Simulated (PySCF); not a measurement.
# C4H6O (SMILES C=C=COC): what the fields show

Input file:

```
{"job": {"xc": "B3LYP", "basis": "pcSseg-2", "kind": "nmr", "pop": true}, "charge": 0, "multiplicity": 1}
C      1.891682     0.242701    -0.679080
C      0.924112    -0.465635    -0.152397
C     -0.012636    -1.218225     0.388476
O     -1.330129    -0.943713     0.484286
C     -1.740955     0.286663    -0.047483
H      2.172681     0.139985    -1.735083
H      2.464158     0.969039    -0.088129
H      0.231797    -2.189797     0.829713
H     -1.236135     1.130013     0.456740
H     -2.824388     0.361335     0.109412
H     -1.518659     0.351012    -1.127613
```

Command:

```sh
OMP_NUM_THREADS=1 python ens_run.py task.json out
```

Geometry: PBE0-D3(BJ)/def2-SVP.

The calculation used PySCF 2.14.0, B3LYP/pcSseg-2, SCF density, gas phase, non-relativistic.

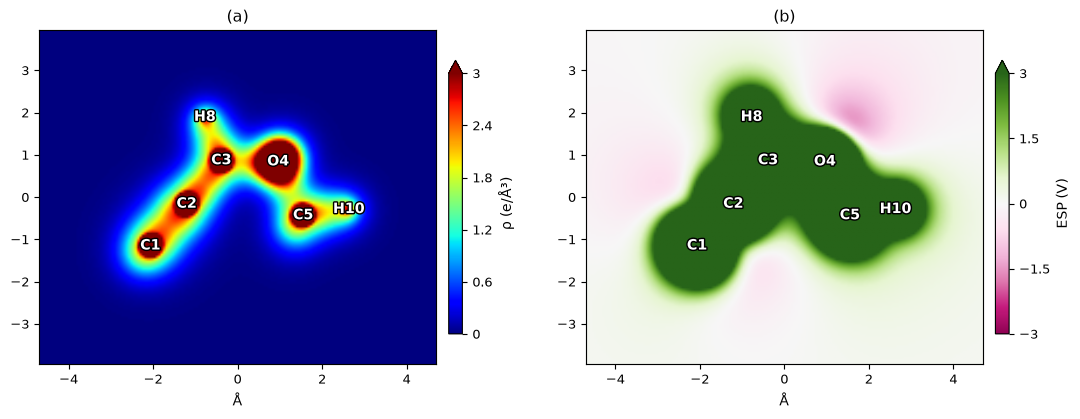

Figure 1. (a) electron density; (b) electrostatic potential on the plane of atoms C2, C3 and O4.

Question: Describe what can be read from this map.

Answer: The plane passes through C, O and H nuclei. C–C (1.31 Å): ρ at the midpoint is about 2.4 e/Å³. C–O (1.35 Å): ρ is about 2.4 e/Å³ halfway, with its minimum of 2 e/Å³ about 0.5 Å from C. C–H (1.09 Å): ρ is about 2.1 e/Å³ halfway. C–O (1.40 Å): ρ at the midpoint is about 2.1 e/Å³, with its minimum of 1.8 e/Å³ about 0.5 Å from C. In this plane, outside the dense part of the molecule, the potential is most negative (−1.5 V) near O4.

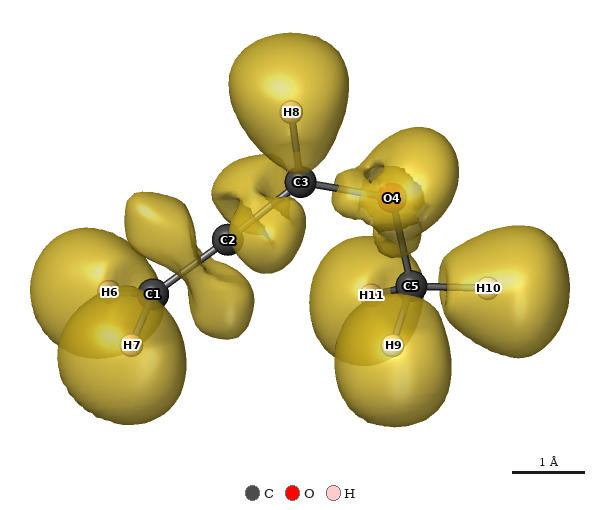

Figure 2. Isosurface of the ELF at 0.75 (yellow), seen at a tilt. Core shells and regions of very low density are left out.

Question: Describe the localisation domains.

Answer: At this value the surface marks out two regions between bonded C–C atoms (shared pairs), six regions around hydrogen nuclei and one region on O in which the atom's valence shell and bonds are merged. Along the contacts the grid gives the following. C–C (1.31 Å): the ELF peaks at about 0.90 between the atoms: a short, multiple covalent bond. C–O (1.35 Å): the ELF peaks at about 0.90 between the atoms: a shared but strongly polarised pair.

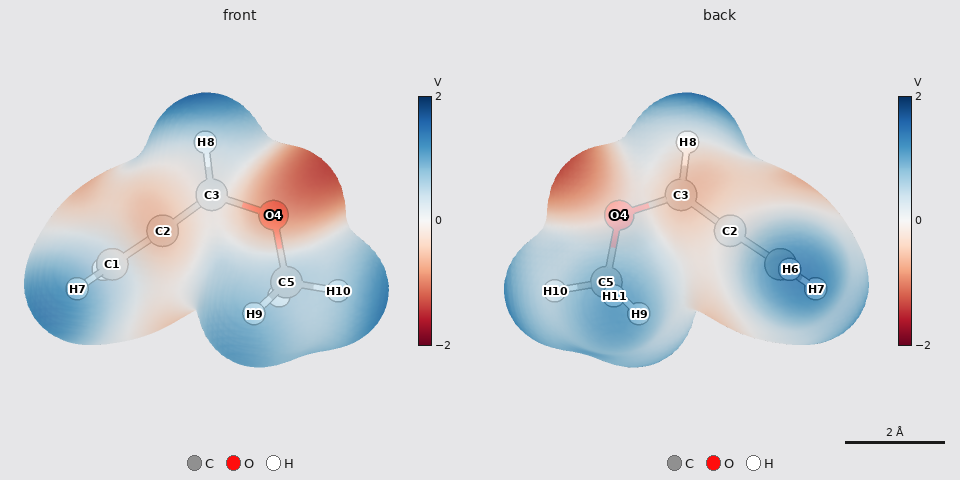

Figure 3. The electrostatic potential painted on the density surface at 0.004 e/bohr³, seen from the front and from behind; the colour scale runs from red (negative) to blue (positive).

Question: Where is the surface potential most negative and most positive?

Answer: The most negative region (about −1.3 V, or −30 kcal/mol for a unit charge) lies over O4, the most positive (about +1.5 V, or +35 kcal/mol for a unit charge) over H8. O4 is a likely acceptor of a hydrogen bond.

Cost: the B3LYP/pcSseg-2 NMR shielding run behind this (11 atoms in its input) took 28 s on one thread of Arm Neoverse V2, with a peak memory of 1 GiB. The host was shared, so the time is rough.
